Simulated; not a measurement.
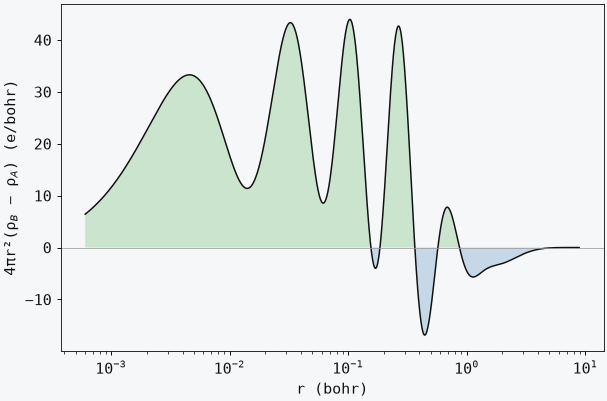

Two nuclei with the same 82 electrons, [Xe] 4f14 5d10 6s2 6p2 (high spin), were computed: Bi⁺; Pu¹²⁺. Level of theory: scalar-relativistic Kohn-Sham, r2SCAN, spin-polarised, spherical densities, finite nucleus. Computed with the in-house radial solver.

The plot shows the radial density of run B less that of run A; on the logarithmic r axis, areas aren't charges.

Assign A and B and describe the change of the density.

Answer. A is Bi⁺; B is Pu¹²⁺. B holds 9.9 electrons more than A where the difference is positive (most at r = 0.10 bohr) and 9.9 electrons fewer where it is negative (most at r = 0.44 bohr), with no net change. The larger nuclear charge draws every shell in.

Timing: of two timed runs behind this, the shorter took 0.33 s of wall time and the longer 0.35 s, on one thread (processor not recorded).
